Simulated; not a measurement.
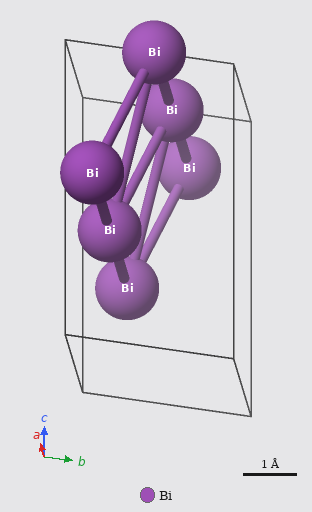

Crystalline Bi (built on the hcp type), before the relaxation. The picture is a ball-and-stick view of the cell of the calculation, repeated 3 × 1 × 1 with one cell outlined, seen from a free direction.

Case: volume 31.099 Å^3/atom.

Theory: DFT HSE06, scalar-relativistic, plane waves, PAW.

Input
```yaml
crystal:
  lattice:
    - [3.4990518816, 0.0, 0.0]
    - [-1.7495259408, 3.0302678186, 0.0]
    - [0.0, 0.0, 5.8660937262]
  atoms:
    - { symbol: Bi, position: [0.3333333333, 0.6666666667, 0.75] }
    - { symbol: Bi, position: [0.6666666667, 0.3333333333, 0.25] }
basis:
  ecutwfc: 600
  ecutrho_ratio: 5
kpoints:
  mp_grid: { grid: [8, 8, 4] }
hamiltonian:
  xc: hse06
scf:
  occupations: { method: gaussian, width: 0.05 }
output:
  forces: true
  stress: true
  eigenvalues: true
relax:
  f_tol: 0.01
  max_steps: 40
  cell: { stress_tol: 0.1, fix: [volume] }
```

**Where does the relaxation end?**

The atoms keep their places relative to the cell (all moves are under 0.005 Å). The drawn cell changes at constant volume: a = b 3.499 → 3.513 Å (+0.4 %), c 5.866 → 5.818 Å (−0.8 %). Among the contacts that change: Bi1–Bi2 3.561 → 3.546 Å, Bi1–Bi1 3.499 → 3.513 Å. The space group stays P6_3/mmc (No. 194). Over 1 accepted move (2 points after the start) the energy falls by 0.8 meV per atom. All forces vanish by symmetry, so only the cell relaxes. The pressure goes from −0.81 to −0.86 GPa. The SCF was repeated once at an unchanged geometry on a basis and grid sized afresh for the cell, which shifted the energy by less than 0.05 meV per atom at most. The run took roughly 4 core-minutes on a shared host.

History of the run:

| step | E − E(0), meV/atom | pressure, GPa | note |
| --- | --- | --- | --- |
| 0 | 0.00 | -0.81 |  |
| 1 | -0.77 | -0.86 |  |
| 2 | -0.77 | -0.86 | same geometry, new basis |

The structure at the end:

```
CELL_PARAMETERS angstrom
3.51346 0.00000 0.00000
-1.75673 3.04274 0.00000
0.00000 0.00000 5.81809
ATOMIC_POSITIONS crystal
Bi 0.33333 0.66667 0.75000
Bi 0.66667 0.33333 0.25000
```
